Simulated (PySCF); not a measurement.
# Geometry relaxation, with input and output: C10H14Cl2SSi (part 1 of 2)

System: C10H14Cl2SSi, SMILES CCCCS[Si](Cl)(Cl)c1ccccc1.
Method: PBE0-D3(BJ)/def2-SVP geometry optimisation, gas phase (PySCF 2.14.0).

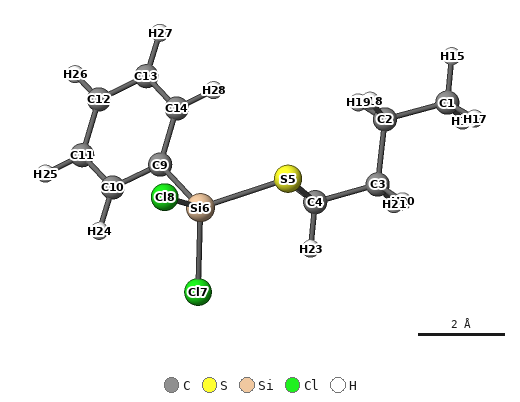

**Figure 1.** The starting structure (ball-and-stick view, seen at a tilt; atoms are numbered from 1 in the order of the input). Bond lengths as drawn: Cl–Si 2.02 to 2.03 Å, C–C 1.38 to 1.53 Å, C–H 1.08 to 1.09 Å, C–S 1.84 Å, C–Si 1.89 Å and S–Si 2.15 Å.

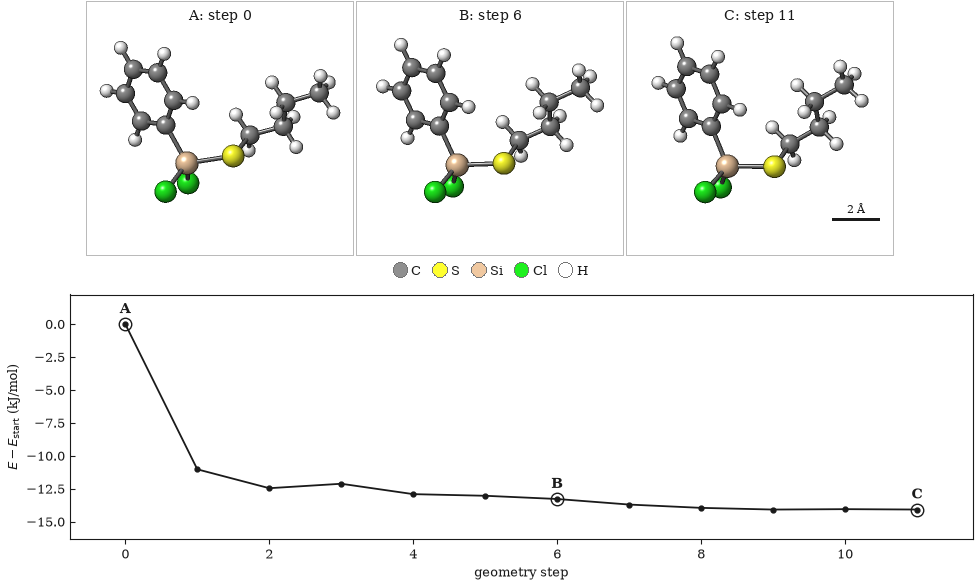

**Figure 2.** Frames of the relaxation (ball-and-stick view, seen at a tilt) above the curves, on which the letters mark them (steps are counted from 0).

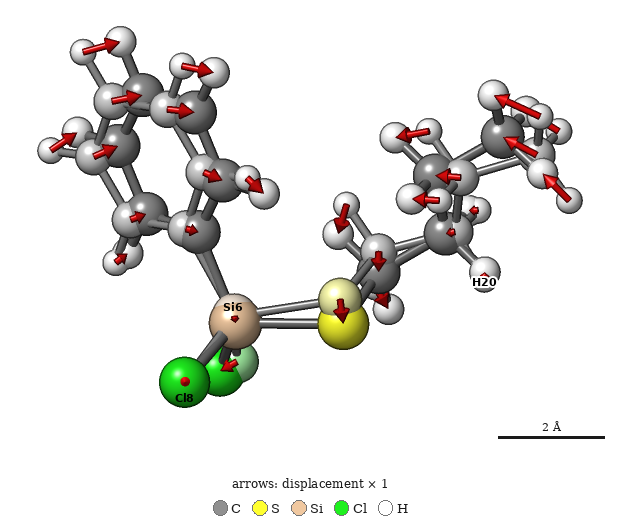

**Figure 3.** Start (faint) and end (solid) with the displacements as red arrows, at true length (ball-and-stick view, seen at a tilt). The two geometries are laid on each other by the best rigid fit. Over 11 geometry steps the energy falls by 14.1 kJ/mol. The largest force component goes from 1.2 to 0.0091 eV/Å. The atom that moves furthest after the best rigid fit is H15 (0.97 Å). Largest moves by element: H 0.97 Å, C 0.74 Å, S 0.49 Å, Cl 0.37 Å, Si 0.14 Å. Among the contacts that change: S5–Si6 2.151 → 2.112 Å, Si6–Cl8 2.019 → 2.057 Å, Si6–Cl7 2.034 → 2.070 Å, Si6–C9 1.892 → 1.860 Å. Among the angles that change: H20–C3–H21 108.1° → 105.9°, S5–Si6–C9 110.4° → 112.6°, C2–C3–C4 112.3° → 114.5°. (Atoms are counted from 1 in the order of the input.)

The input that produced these results follows, with the program's output.

## Input
```
{"job": {"xc": "PBE0", "basis": "def2-SVP", "d3": "d3bj", "grid": 1, "kind": "geom"}, "charge": 0, "multiplicity": 1}
C      3.792163    -0.476595    -2.398226
C      2.537016    -0.158984    -1.596374
C      2.860819     0.124659    -0.131738
C      1.612587     0.372902     0.698149
S      0.790677     1.933728     0.168638
Si    -0.918655     1.924649     1.474443
Cl    -0.324347     1.683235     3.404189
Cl    -1.839470     3.709609     1.265917
C     -2.089825     0.510365     1.016785
C     -2.947667    -0.048122     1.962720
C     -3.830568    -1.053368     1.614135
C     -3.871667    -1.520140     0.310980
C     -3.019055    -0.984073    -0.638933
C     -2.137477     0.021895    -0.288103
H      3.542799    -0.674236    -3.437870
H      4.290037    -1.354723    -1.992171
H      4.488331     0.358200    -2.364890
H      2.040218     0.714990    -2.021176
H      1.844321    -1.002135    -1.655419
H      3.511256     0.999006    -0.067816
H      3.393578    -0.727528     0.299773
H      0.893883    -0.436793     0.572008
H      1.860591     0.483186     1.753259
H     -2.921221     0.308434     2.981593
H     -4.488239    -1.475997     2.359573
H     -4.565114    -2.301130     0.036936
H     -3.041763    -1.352147    -1.654285
H     -1.475746     0.437526    -1.034263
```

The first line tells a small driver script what to run in PySCF; the rest is the geometry in Å.

Launch command:
```bash
OMP_NUM_THREADS=2 python <driver script> task.json out
```

## Output
```
step   0  E = -1995.95429153  max force = 0.023395
step   1  E = -1995.95848817  max force = 0.009953
step   2  E = -1995.95903367  max force = 0.005580
step   3  E = -1995.95890510  max force = 0.004884
step   4  E = -1995.95920552  max force = 0.001821
step   5  E = -1995.95925257  max force = 0.000940
step   6  E = -1995.95934591  max force = 0.000928
step   7  E = -1995.95950662  max force = 0.000874
step   8  E = -1995.95960210  max force = 0.001494
step   9  E = -1995.95965115  max force = 0.001517
step  10  E = -1995.95963934  max force = 0.000195
step  11  E = -1995.95965057  max force = 0.000178
optimisation converged
```

## Trajectory as extended XYZ (Å, eV, eV/Å), 12 frames, from step=0 to step=11
```
28
Properties=species:S:1:pos:R:3:forces:R:3 step=0 energy=-54312.68270
C     3.7922   -0.4766   -2.3982   -0.6306   0.1098   0.2408
C     2.5370   -0.1590   -1.5964    0.8462  -0.0337   0.2437
C     2.8608    0.1247   -0.1317   -0.8255   0.0305  -0.4069
C     1.6126    0.3729    0.6982    0.0887   0.3422  -0.1170
S     0.7907    1.9337    0.1686   -0.2821   0.2262   0.1910
Si   -0.9187    1.9246    1.4744    0.2750  -1.2030  -1.1280
Cl   -0.3244    1.6832    3.4042    0.1289  -0.0421   0.6855
Cl   -1.8395    3.7096    1.2659   -0.3004   0.6682  -0.0792
C    -2.0898    0.5104    1.0168    0.4065   0.5648   0.2831
C    -2.9477   -0.0481    1.9627    0.1029   0.1169   0.0751
C    -3.8306   -1.0534    1.6141   -0.0796  -0.0459   0.0226
C    -3.8717   -1.5201    0.3110    0.0062  -0.0179   0.0000
C    -3.0191   -0.9841   -0.6389   -0.0514  -0.0525  -0.0340
C    -2.1375    0.0219   -0.2881    0.1708   0.1857  -0.0080
H     3.5428   -0.6742   -3.4379   -0.0021  -0.0927  -0.4568
H     4.2900   -1.3547   -1.9922    0.2820  -0.3648   0.1142
H     4.4883    0.3582   -2.3649    0.3573   0.3244  -0.0279
H     2.0402    0.7150   -2.0212   -0.2802   0.2184  -0.1776
H     1.8443   -1.0021   -1.6554   -0.3232  -0.2059  -0.0291
H     3.5113    0.9990   -0.0678    0.3396   0.2380   0.0953
H     3.3936   -0.7275    0.2998    0.1847  -0.2118   0.1741
H     0.8939   -0.4368    0.5720   -0.1935  -0.3644   0.0560
H     1.8606    0.4832    1.7533    0.0280  -0.0526   0.3502
H    -2.9212    0.3084    2.9816    0.0023   0.1333   0.5016
H    -4.4882   -1.4760    2.3596   -0.2823  -0.1644   0.3298
H    -4.5651   -2.3011    0.0369   -0.2996  -0.3598  -0.1147
H    -3.0418   -1.3521   -1.6543   -0.0012  -0.1359  -0.4402
H    -1.4757    0.4375   -1.0343    0.3323   0.1888  -0.3436
28
Properties=species:S:1:pos:R:3:forces:R:3 step=1 energy=-54312.79690
C     4.8187    1.5672   -1.7149    0.0972  -0.0153  -0.0235
C     3.5813    1.8724   -0.8917   -0.1463   0.0003  -0.0188
C     3.8916    2.1360    0.5737    0.1160   0.0197   0.0627
C     2.6749    2.3909    1.4454    0.0061  -0.0346   0.0144
S     1.8664    3.9821    0.9805   -0.0010  -0.1188  -0.0380
Si    0.1349    3.7676    2.1622   -0.1561   0.3155   0.5118
Cl    0.6333    3.6058    4.1954   -0.0894   0.0394  -0.4095
Cl   -0.9012    5.5541    1.9227    0.1409  -0.3551   0.0087
C    -0.9266    2.2967    1.7445    0.0121   0.0256  -0.0826
C    -1.7754    1.7143    2.6978    0.0241   0.0568   0.0562
C    -2.6316    0.6763    2.3421   -0.0269  -0.0141   0.0373
C    -2.6428    0.1999    1.0321   -0.0641  -0.0702  -0.0135
C    -1.7898    0.7547    0.0803    0.0203  -0.0234  -0.1007
C    -0.9353    1.7966    0.4328    0.0259   0.0584   0.0277
H     4.5695    1.3727   -2.7694   -0.0050   0.0105   0.0238
H     5.3465    0.6790   -1.3286   -0.0081   0.0257  -0.0195
H     5.5315    2.4086   -1.6917   -0.0226  -0.0288  -0.0041
H     3.0550    2.7472   -1.3133    0.0095  -0.0338   0.0078
H     2.8674    1.0300   -0.9594    0.0243   0.0390  -0.0043
H     4.5849    2.9932    0.6604   -0.0049  -0.0610   0.0068
H     4.4257    1.2651    0.9993   -0.0363   0.0619  -0.0204
H     1.9447    1.5712    1.3385    0.0084   0.0333   0.0005
H     2.9534    2.4627    2.5072    0.0122  -0.0078  -0.0271
H    -1.7650    2.0770    3.7294    0.0053   0.0090  -0.0183
H    -3.2957    0.2372    3.0920    0.0305   0.0127  -0.0274
H    -3.3220   -0.6112    0.7525    0.0455   0.0307   0.0083
H    -1.7930    0.3762   -0.9460    0.0066   0.0126   0.0431
H    -0.2646    2.2303   -0.3156   -0.0239   0.0117  -0.0013
28
Properties=species:S:1:pos:R:3:forces:R:3 step=2 energy=-54312.81174
C     4.7469    1.5446   -1.7233    0.0136  -0.0035  -0.0019
C     3.5301    1.8622   -0.8706   -0.0098  -0.0009  -0.0034
C     3.8770    2.1236    0.5889    0.0094   0.0203  -0.0102
C     2.6762    2.3909    1.4793   -0.0176   0.0083  -0.0012
S     1.8692    3.9826    1.0107    0.0435  -0.0453  -0.0124
Si    0.1254    3.7963    2.1837   -0.0395   0.1877   0.2869
Cl    0.5952    3.6560    4.2109   -0.0465   0.0207  -0.2135
Cl   -0.9194    5.5575    1.9013    0.0791  -0.1583   0.0078
C    -0.9151    2.3226    1.7474   -0.0295   0.0144  -0.0497
C    -1.7685    1.7260    2.6868    0.0315  -0.0552  -0.0818
C    -2.5876    0.6655    2.3079   -0.0416  -0.0272   0.0529
C    -2.5611    0.1865    0.9980   -0.0064  -0.0048  -0.0012
C    -1.7099    0.7662    0.0583   -0.0076   0.0209   0.0589
C    -0.8934    1.8306    0.4335    0.0393   0.0231  -0.0397
H     4.4688    1.3553   -2.7708   -0.0033   0.0033  -0.0017
H     5.2754    0.6512   -1.3530   -0.0037   0.0010  -0.0016
H     5.4678    2.3779   -1.7171   -0.0048   0.0018   0.0007
H     3.0040    2.7414   -1.2805    0.0036  -0.0046   0.0019
H     2.8062    1.0291   -0.9227    0.0049   0.0009   0.0029
H     4.5824    2.9703    0.6614    0.0046  -0.0106   0.0016
H     4.4081    1.2494    1.0057   -0.0105  -0.0045  -0.0049
H     1.9384    1.5776    1.3853   -0.0004   0.0049   0.0067
H     2.9712    2.4646    2.5357    0.0061   0.0120  -0.0014
H    -1.7841    2.0872    3.7184   -0.0062  -0.0009  -0.0087
H    -3.2514    0.2056    3.0438   -0.0102  -0.0081  -0.0019
H    -3.2076   -0.6456    0.7085    0.0011  -0.0054   0.0091
H    -1.6829    0.3906   -0.9674    0.0003   0.0034   0.0045
H    -0.2245    2.2884   -0.3017    0.0005   0.0066   0.0012
28
Properties=species:S:1:pos:R:3:forces:R:3 step=3 energy=-54312.80825
C     4.6498    1.5071   -1.7280   -0.0461   0.0090   0.0163
C     3.4639    1.8505   -0.8399    0.0763  -0.0019   0.0038
C     3.8590    2.1204    0.6068   -0.0696  -0.0010  -0.0434
C     2.6845    2.4128    1.5254   -0.0195   0.0324  -0.0173
S     1.8813    4.0038    1.0532    0.0393   0.0409   0.0185
Si    0.1206    3.8318    2.2104    0.0355  -0.0691  -0.0202
Cl    0.5534    3.7009    4.2277    0.0083  -0.0042   0.0671
Cl   -0.9339    5.5635    1.8921   -0.0264   0.0958  -0.0122
C    -0.8927    2.3501    1.7358   -0.0480  -0.0310  -0.0227
C    -1.7457    1.7116    2.6476    0.0105   0.0470   0.2511
C    -2.5369    0.6280    2.2725    0.1711   0.1068  -0.2090
C    -2.4695    0.1675    0.9575    0.0263   0.0504   0.0374
C    -1.6231    0.7934    0.0415    0.0099  -0.0642  -0.1936
C    -0.8363    1.8811    0.4155   -0.1678  -0.1399   0.1285
H     4.3340    1.3155   -2.7640   -0.0003  -0.0022  -0.0145
H     5.1763    0.6087   -1.3690    0.0025  -0.0144   0.0086
H     5.3818    2.3294   -1.7517    0.0113   0.0182   0.0021
H     2.9392    2.7332   -1.2421   -0.0050   0.0183  -0.0044
H     2.7265    1.0292   -0.8622   -0.0110  -0.0238   0.0059
H     4.5814    2.9532    0.6520    0.0085   0.0277  -0.0010
H     4.3851    1.2418    1.0169    0.0126  -0.0440   0.0085
H     1.9354    1.6082    1.4576   -0.0033  -0.0229   0.0154
H     3.0054    2.4958    2.5732    0.0101   0.0137   0.0090
H    -1.7824    2.0663    3.6803   -0.0011   0.0169   0.0402
H    -3.1935    0.1437    2.9985    0.0052   0.0164   0.0094
H    -3.0771   -0.6849    0.6468   -0.0076  -0.0186  -0.0398
H    -1.5734    0.4260   -0.9853   -0.0124  -0.0270  -0.0495
H    -0.1763    2.3652   -0.3107   -0.0094  -0.0292   0.0057
28
Properties=species:S:1:pos:R:3:forces:R:3 step=4 energy=-54312.81642
C     4.6239    1.4889   -1.7245   -0.0173   0.0053   0.0066
C     3.4463    1.8442   -0.8314    0.0208   0.0013   0.0012
C     3.8531    2.1311    0.6081   -0.0293  -0.0145  -0.0112
C     2.6889    2.4349    1.5362   -0.0058   0.0140  -0.0125
S     1.8829    4.0224    1.0610    0.0118   0.0369   0.0221
Si    0.1232    3.8362    2.2186    0.0133  -0.0936  -0.0869
Cl    0.5584    3.6990    4.2349    0.0024  -0.0113   0.0636
Cl   -0.9354    5.5679    1.9088   -0.0291   0.0747  -0.0096
C    -0.8863    2.3486    1.7380   -0.0039  -0.0113  -0.0070
C    -1.7272    1.7013    2.6544    0.0147  -0.0104  -0.0028
C    -2.5078    0.6201    2.2527   -0.0089  -0.0146   0.0032
C    -2.4518    0.1666    0.9346    0.0123   0.0171   0.0046
C    -1.6147    0.7974    0.0147    0.0019   0.0136   0.0455
C    -0.8375    1.8824    0.4153    0.0015   0.0140  -0.0366
H     4.3000    1.2845   -2.7559    0.0014   0.0003  -0.0031
H     5.1521    0.5942   -1.3577    0.0022  -0.0038   0.0010
H     5.3563    2.3107   -1.7638    0.0055   0.0045   0.0002
H     2.9189    2.7226   -1.2399   -0.0054   0.0078  -0.0019
H     2.7084    1.0224   -0.8368   -0.0048  -0.0073   0.0014
H     4.5769    2.9641    0.6371    0.0024   0.0104   0.0006
H     4.3819    1.2551    1.0227    0.0064  -0.0129   0.0040
H     1.9387    1.6296    1.4850   -0.0003  -0.0133   0.0148
H     3.0210    2.5288    2.5799    0.0143   0.0006  -0.0032
H    -1.7652    2.0432    3.6919   -0.0062  -0.0052   0.0054
H    -3.1617    0.1243    2.9738   -0.0029  -0.0037   0.0065
H    -3.0613   -0.6852    0.6238   -0.0087  -0.0026   0.0006
H    -1.5659    0.4421   -1.0173    0.0026   0.0049  -0.0036
H    -0.1795    2.3764   -0.3059    0.0090  -0.0009  -0.0029
```

The PBE0-D3(BJ)/def2-SVP geometry optimisation behind this (28 atoms in its input) took 3 min (wall time) on 2 threads of Intel Xeon 6975P-C, with a peak memory of 1.8 GiB. The host was shared with other jobs, which can slow a run.
